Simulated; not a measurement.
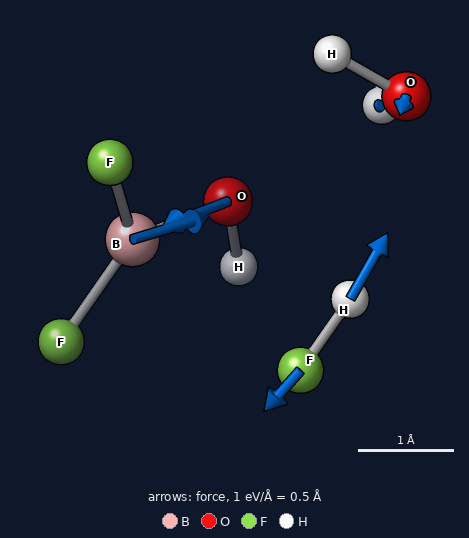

Starting geometry of BH₄O₂F₃ with the computed forces as blue arrows. A ball-and-stick model, seen from a free direction.

The run was meant to prepare an end point of a later path (reaction) calculation, from a guessed geometry; whether the relaxed structure still is that end point isn't judged here.

The calculation used RKS PBE/def2-SVP. (no spin polarisation; force threshold 0.03 eV/Å; at most 50 steps)

Q: Is this structure relaxed? If not, where do the atoms go?

A: It isn't relaxed: the largest force vector, on the B atom, is 2.14 eV/Å. The final displacements have little in common with the starting forces (cosine between the two patterns 0.26). Over 28 accepted moves (30 points after the start) the energy falls by 22.7 kcal/mol. The largest force component goes from 2 to 0.021 eV/Å. The line search rejected the trial steps at points 11, 19 of the run, counted from 0. The forces were under the threshold at step 23 (counted from 0), but the run went on from there. An H atom moves most after the best rigid fit: 0.94 Å. By element the largest moves are H 0.94 Å, F 0.79 Å, B 0.53 Å, O 0.45 Å. Some distances before and after: B–F 2.704 → 1.413 Å, H–O 2.254 → 0.990 Å, H–O 2.266 → 1.042 Å, F–H 0.921 → 1.857 Å. New bonds form: B–F (2.70 → 1.41 Å), H–O (2.25 → 0.99 Å), H–O (2.27 → 1.04 Å). Bonds break: F–H (0.92 → 1.86 Å), H–O (0.98 → 1.53 Å). Bond angles that change, for instance: O–B–F 121.7° → 105.0°, O–B–F 117.4° → 103.9°, F–B–F 120.6° → 117.4°.

The PBE/def2-SVP relaxation behind this (10 atoms in its input) needed 19 s on 2 threads of AMD EPYC 9R45 (Zen 5), with a peak memory of 0.16 GiB. Launch command: `dft run input.yaml --threads 2 --pin off --max-ram 3072MiB --backend cpu --events-out ev --progress --plain --runs-dir out`. The host was shared, and the program was a development build.
